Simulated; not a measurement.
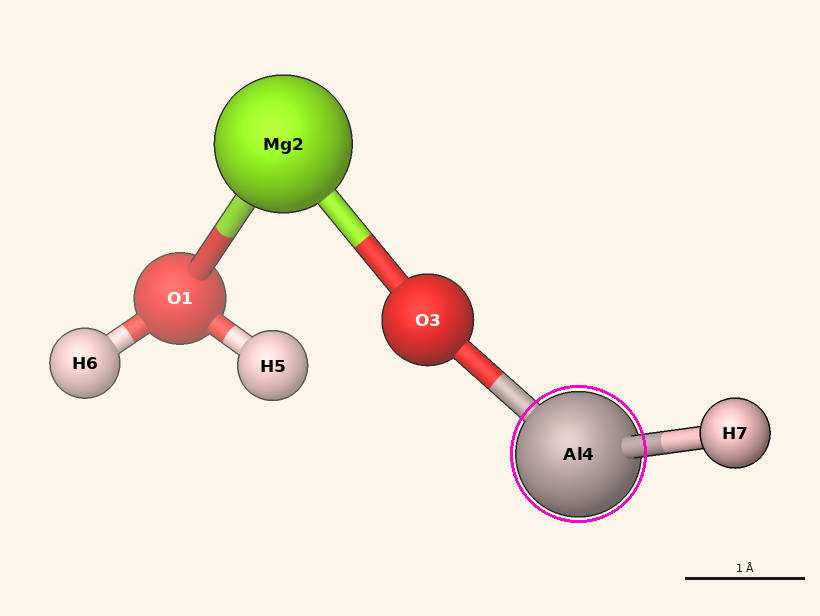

Orthographic view. Atoms fade into the background with distance from the viewer. Computed geometry: PBE-D4/def2-SVP optimisation. No frequency run is at hand to confirm it as a minimum.

Which atoms are bonded to the circled atom?

The circled atom is Al4; it is bonded to O3, H7.

What is the shortest path along bonds from the circled atom to H6?

Al4–O3–Mg2–O1–H6, 4 bonds; through space the two are 4.50 Å apart.

Which two atoms are farthest apart in space?

H6 and H7, 6.05 Å.

Which atom is nearest the viewer?

H7, 1.5 Å in front of the mean position.

Timing: the calculation behind this (7 atoms in its input) needed 63 s on 2 threads of Arm Neoverse V1. The host was shared with other jobs. The program was a development build.
